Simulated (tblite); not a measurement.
## Molecular dynamics, with input and output: B$_{2}$F$_{4}$

The run: molecular dynamics of B$_{2}$F$_{4}$ (diboron tetrafluoride), SMILES FB(F)B(F)F. Method and program: GFN2-xTB Langevin dynamics, gas phase (tblite 0.8.0).

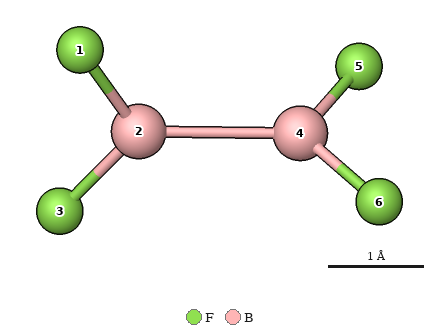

The structure as given in the input (ball-and-stick view, seen on its broad side; atoms are numbered from 1 in the order of the input). Bond lengths as drawn: B–B 1.72 Å and B–F 1.32 Å.

### The input
```
{"job": {"kind": "md", "xc": "GFN2-xTB", "basis": "xTB", "temperature": 200, "steps": 2000, "every": 50}, "charge": 0, "multiplicity": 1}
F     -1.582180    -1.002608     0.454368
B     -0.848583    -0.069620    -0.113962
F     -1.559894     0.742647    -0.866128
B      0.849359     0.071296     0.105362
F      1.406647     0.761650     1.077113
F      1.737775    -0.501375    -0.678326
```

The first line tells a small driver script what to run in tblite; the rest is the geometry in Å.

Launch command:
```bash
OMP_NUM_THREADS=1 python <driver script> task.json out
```

### Output
```
t/fs     T/K      E/eV
    0.0    92.4   -586.93153
   25.0   106.7   -586.89248
   50.0   118.8   -586.89192
   75.0    85.1   -586.84707
  100.0   114.8   -586.84230
  125.0   125.5   -586.86913
  150.0   189.6   -586.86488
  175.0   158.1   -586.85971
  200.0   165.2   -586.86437
  225.0   246.3   -586.77093
  250.0   189.5   -586.83627
  275.0   281.9   -586.88632
  300.0   204.7   -586.83302
  325.0   192.7   -586.79970
  350.0   201.0   -586.76040
  375.0   354.7   -586.84855
  400.0   307.3   -586.87872
  425.0   169.9   -586.76687
  450.0   155.9   -586.79100
  475.0   293.5   -586.87562
  500.0   246.3   -586.81263
  525.0   193.5   -586.72729
  550.0   298.9   -586.76978
  575.0   222.7   -586.71689
  600.0   137.4   -586.73318
  625.0   183.5   -586.77418
  650.0   227.5   -586.80138
  675.0   260.6   -586.80378
  700.0   190.8   -586.76132
  725.0   127.5   -586.74237
  750.0   256.0   -586.78675
  775.0   304.6   -586.82290
  800.0   341.6   -586.83691
  825.0   146.9   -586.75177
  850.0   212.1   -586.78791
  875.0   212.1   -586.76601
  900.0   225.5   -586.80745
  925.0   146.5   -586.74233
  950.0   148.3   -586.74210
  975.0   133.1   -586.81054
 1000.0   160.9   -586.76985
```

### Trajectory as extended XYZ (Å, eV, eV/Å), 16 of the 41 frames kept, from step=0 to step=40
```
6
Properties=species:S:1:pos:R:3:forces:R:3 step=0 time_fs=0.0 energy=-586.93153 temperature=92.4
F    -1.5822   -1.0026    0.4544   -0.0023   0.0020  -0.0046
B    -0.8486   -0.0696   -0.1140    0.0023   0.0020   0.0054
F    -1.5599    0.7426   -0.8661    0.0012  -0.0038   0.0022
B     0.8494    0.0713    0.1054    0.0017  -0.0010  -0.0004
F     1.4066    0.7617    1.0771   -0.0030   0.0023   0.0003
F     1.7378   -0.5014   -0.6783    0.0002  -0.0015  -0.0029
6
Properties=species:S:1:pos:R:3:forces:R:3 step=3 time_fs=75.0 energy=-586.84707 temperature=85.1
F    -1.5969   -1.0858    0.5193    0.2740   0.4870  -0.5069
B    -0.8866   -0.1417   -0.1017    0.5858  -0.4019   1.1844
F    -1.5912    0.6964   -0.8021   -0.3341   0.0919  -0.2831
B     0.8515    0.0780    0.1298   -0.0767   0.1204  -0.4024
F     1.5197    0.7287    1.0571   -0.4706   0.0019   0.3183
F     1.6916   -0.3021   -0.8084    0.0217  -0.2994  -0.3104
6
Properties=species:S:1:pos:R:3:forces:R:3 step=5 time_fs=125.0 energy=-586.86913 temperature=125.5
F    -1.5786   -1.0386    0.6596   -0.1849  -0.1862   0.0827
B    -0.8747   -0.1715   -0.0183    0.7796   0.0339   0.2193
F    -1.5815    0.6279   -0.7664   -0.4570   0.2234  -0.2871
B     0.8329    0.0501    0.0464    1.2268   0.6089   0.2339
F     1.4911    0.7697    0.9778   -0.7953  -0.5884  -0.5087
F     1.6963   -0.2896   -0.9054   -0.5692  -0.0916   0.2598
6
Properties=species:S:1:pos:R:3:forces:R:3 step=8 time_fs=200.0 energy=-586.86437 temperature=165.2
F    -1.4375   -0.9585    0.9221   -0.3454  -0.1669   0.1294
B    -0.8654   -0.1598    0.0746   -0.0385   1.1094  -1.1336
F    -1.7214    0.5183   -0.7422    0.7896  -0.8703   1.0077
B     0.8634    0.0995   -0.0506   -0.5797   0.4608   0.6180
F     1.5439    0.9132    0.7426   -0.2147  -0.1321  -0.0571
F     1.6198   -0.4381   -0.9545    0.3886  -0.4009  -0.5644
6
Properties=species:S:1:pos:R:3:forces:R:3 step=11 time_fs=275.0 energy=-586.88632 temperature=281.9
F    -1.3733   -0.9522    0.8602   -0.3496  -0.4144   0.5320
B    -0.8574   -0.0950    0.0267    0.1240  -0.0087  -0.2825
F    -1.7515    0.3525   -0.8263    0.0874   0.2006  -0.0769
B     0.8202    0.1777    0.0197    0.8989  -0.0827  -0.7068
F     1.4843    1.1627    0.5796   -0.1822   0.0728   0.1824
F     1.6657   -0.6097   -0.6581   -0.5783   0.2324   0.3516
6
Properties=species:S:1:pos:R:3:forces:R:3 step=13 time_fs=325.0 energy=-586.79970 temperature=192.7
F    -1.4244   -0.9600    0.9033   -0.3603  -0.0789   0.1850
B    -0.8654   -0.1763    0.0092    1.5562  -1.0136   0.7518
F    -1.6735    0.3312   -0.8413   -1.0628   0.6364  -0.9335
B     0.8404    0.1107    0.0046    0.0210  -1.1403  -0.9317
F     1.2454    1.2651    0.3820    0.5911   1.6580   0.7080
F     1.8709   -0.5987   -0.4701   -0.7453  -0.0616   0.2205
6
Properties=species:S:1:pos:R:3:forces:R:3 step=16 time_fs=400.0 energy=-586.87872 temperature=307.3
F    -1.4335   -0.9047    0.9869   -0.2637   0.0542   0.0704
B    -0.8567   -0.1756    0.0611    0.7472  -0.3881  -0.0124
F    -1.6181    0.0994   -0.9677   -0.3065   0.0867  -0.0450
B     0.8326    0.2119    0.0470   -0.2129  -0.9609  -0.4570
F     1.2645    1.4195    0.1868    0.4533   1.0270   0.2363
F     1.8054   -0.6341   -0.2854   -0.4173   0.1811   0.2077
6
Properties=species:S:1:pos:R:3:forces:R:3 step=19 time_fs=475.0 energy=-586.87562 temperature=293.5
F    -1.4211   -0.8487    0.9738    0.2937   0.2910  -0.9058
B    -0.8356   -0.2922   -0.0971    0.3111   0.2837   0.8654
F    -1.6445   -0.0444   -1.0955   -0.1316  -0.2005   0.0346
B     0.8458    0.2577   -0.0179   -0.5546  -0.4459   0.1695
F     1.2083    1.4965    0.2194   -0.0250   0.0181  -0.0811
F     1.8563   -0.5827   -0.0502    0.1064   0.0536  -0.0827
6
Properties=species:S:1:pos:R:3:forces:R:3 step=21 time_fs=525.0 energy=-586.72729 temperature=193.5
F    -1.3497   -0.6967    1.0784   -0.4649  -0.0816  -0.6757
B    -0.8441   -0.3548   -0.1094    1.5264   0.0390   1.6933
F    -1.6637   -0.0446   -1.0460   -0.8530  -0.0385  -0.5982
B     0.8292    0.0954   -0.0156    0.7244   1.0082  -0.5663
F     1.0349    1.4119    0.2097   -0.1585  -0.9815  -0.0257
F     1.9917   -0.5220   -0.1890   -0.7743   0.0545   0.1727
6
Properties=species:S:1:pos:R:3:forces:R:3 step=24 time_fs=600.0 energy=-586.73318 temperature=137.4
F    -1.6583   -0.6467    1.0835    1.3615   0.2695  -0.8152
B    -0.7838   -0.2493    0.1288   -2.5892   0.1887  -0.0344
F    -1.4918    0.1273   -0.9541    0.4156  -0.3523   0.5662
B     0.8246    0.0917    0.0077    1.3909   0.6539   0.3273
F     1.3328    1.3171    0.1217   -0.5899  -0.1221   0.0963
F     1.7984   -0.7070   -0.3469    0.0111  -0.6377  -0.1402
6
Properties=species:S:1:pos:R:3:forces:R:3 step=27 time_fs=675.0 energy=-586.80378 temperature=260.6
F    -1.3782   -0.7259    1.0282   -0.1627   0.4130  -0.3929
B    -0.8680   -0.0490    0.0068    0.9304  -0.6661   0.1326
F    -1.6820    0.2110   -0.9762   -0.5922   0.0969  -0.0452
B     0.8681    0.1569   -0.1024   -0.9009   0.4657   0.7268
F     1.4184    1.3520    0.0805    0.3283  -0.6697  -0.2544
F     1.6466   -0.8979   -0.0962    0.3971   0.3602  -0.1670
6
Properties=species:S:1:pos:R:3:forces:R:3 step=29 time_fs=725.0 energy=-586.74237 temperature=127.5
F    -1.3974   -0.6841    0.9536   -0.8493  -0.7672   1.1543
B    -0.9300   -0.0532   -0.0550    1.8136   0.9720  -0.9751
F    -1.8049    0.3361   -0.9431   -0.2690   0.0348  -0.1692
B     0.8328    0.1663   -0.0996    1.0142  -0.3597   0.5276
F     1.6420    1.2019    0.1309   -1.0056  -0.0115  -0.2733
F     1.6200   -0.9177   -0.0716   -0.7038   0.1316  -0.2643
6
Properties=species:S:1:pos:R:3:forces:R:3 step=32 time_fs=800.0 energy=-586.83691 temperature=341.6
F    -1.4908   -0.6008    1.0732    0.1328   0.4775  -0.7222
B    -0.8582   -0.0542    0.0391   -0.6451  -0.2732  -0.6799
F    -1.6479    0.3370   -0.9837    0.4195  -0.3843   1.1723
B     0.8496    0.0501   -0.0801   -0.9202   0.5113   0.5070
F     1.4614    1.1907    0.0715    0.3437   0.8427  -0.0306
F     1.6869   -0.9237   -0.1563    0.6693  -1.1740  -0.2466
6
Properties=species:S:1:pos:R:3:forces:R:3 step=35 time_fs=875.0 energy=-586.76601 temperature=212.1
F    -1.4798   -0.6373    1.1404    0.1686   0.1620  -0.4268
B    -0.8217   -0.1809    0.0743   -0.5418  -0.6846   1.3405
F    -1.5909    0.1317   -0.9081   -0.9355   0.2371  -0.8851
B     0.7832    0.0707   -0.0240    3.0513   1.0243  -0.3723
F     1.3139    1.3152    0.1200   -0.7038  -1.0683   0.0019
F     1.7832   -0.7460   -0.3991   -1.0387   0.3296   0.3417
6
Properties=species:S:1:pos:R:3:forces:R:3 step=37 time_fs=925.0 energy=-586.74233 temperature=146.5
F    -1.4621   -0.7988    1.1797    0.5088   0.6778  -0.6839
B    -0.8439   -0.1680    0.1716   -0.8430  -0.9648  -0.0427
F    -1.5832   -0.1729   -0.9382    0.2087   0.1489   0.6378
B     0.7847    0.2452    0.0119    1.0136   1.8784   0.1802
F     1.4142    1.4319    0.2011   -1.0946  -0.4684   0.3143
F     1.6689   -0.5030   -0.5653    0.2065  -1.2720  -0.4057
6
Properties=species:S:1:pos:R:3:forces:R:3 step=40 time_fs=1000.0 energy=-586.76985 temperature=160.9
F    -1.1768   -0.7659    1.2759    0.1502   0.4805  -1.6421
B    -0.8173   -0.2657    0.0518   -0.8231  -0.1882   1.3612
F    -1.7758   -0.3022   -0.8573    0.4295  -0.1051   0.5769
B     0.7702    0.3088   -0.1284   -0.2576   1.8696   0.7022
F     1.3231    1.4848    0.2560   -0.8237  -0.8586  -0.1898
F     1.6606   -0.4395   -0.6496    1.3248  -1.1984  -0.8085
```

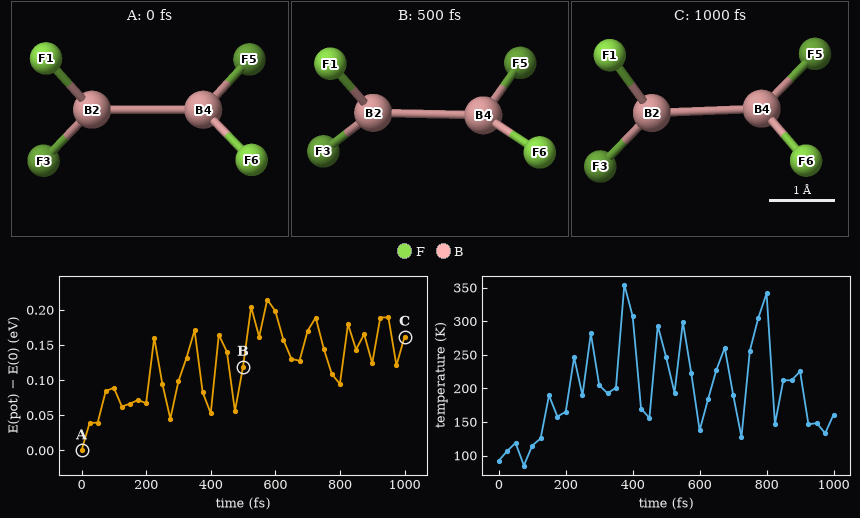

Frames of the molecular dynamics (ball-and-stick, seen on its broad side) above the curves, on which the letters mark them. The trajectory kept here has 41 frames over 1000 fs. The temperature starts at 92 K, ranges from 85 to 355 K and averages 208 K over the second half. The potential energy ends 0.162 eV above its first value. After an unweighted best fit of the last frame on the first, the root-mean-square displacement is 0.10 Å.

### Key numbers

- outcome: finished
- mean temperature over the second half: 208 K
- trajectory: 41 frames kept, 1000 fs
- hardware: 1 CPU thread, shared host
- wall time: 16 s
- peak memory: 0.18 GiB
